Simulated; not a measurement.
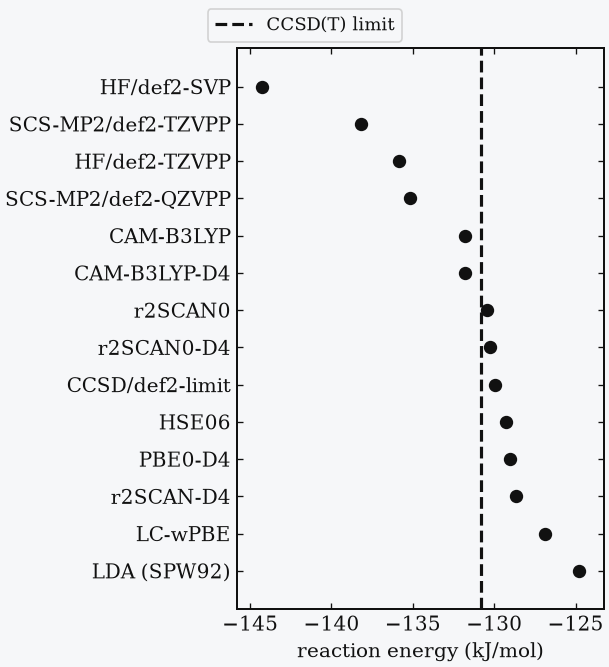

Electronic reaction energy of CH₈BNSi (BCN[SiH3]) + GaNH₄ ([NH2][GaH2]) → GaBNH₅ (B[NH][GaH2]) + CH₇NSi (CN[SiH3]) (SMILES in brackets) at several levels (functionals in def2-TZVPP unless a basis is named), isolated molecules at PBE0-D4 triple-zeta geometries, minima by their frequencies, no zero-point or thermal terms. The line is frozen-core CCSD(T) at the basis limit (MP2 extrapolated from triple and quadruple zeta, plus CCSD(T) less MP2 in a smaller set). No dispersion term is added to CAM-B3LYP, r2SCAN0, HSE06 and LC-wPBE. The distance of HF/def2-SVP, SCS-MP2/def2-TZVPP and SCS-MP2/def2-QZVPP to the limit includes basis error. The limit lies 5.1 kJ/mol from CCSD(T)/def2-TZVPP, so the line itself is uncertain by a part of that.

What range do the values span, the line included?

Answer. From −144.3 kJ/mol (HF/def2-SVP) to −124.8 kJ/mol (LDA (SPW92)).

Which level comes closest to the line (CCSD(T) limit), and which misses most?

Answer. Closest r2SCAN0 (−130.4 kJ/mol), against −130.8 kJ/mol; farthest HF/def2-SVP (−144.3 kJ/mol).

Known limits of this run: no scalar relativity up to krypton; outer-core shells are correlated without core-valence functions, which makes the correlated values less sure; one conformer of each flexible molecule.
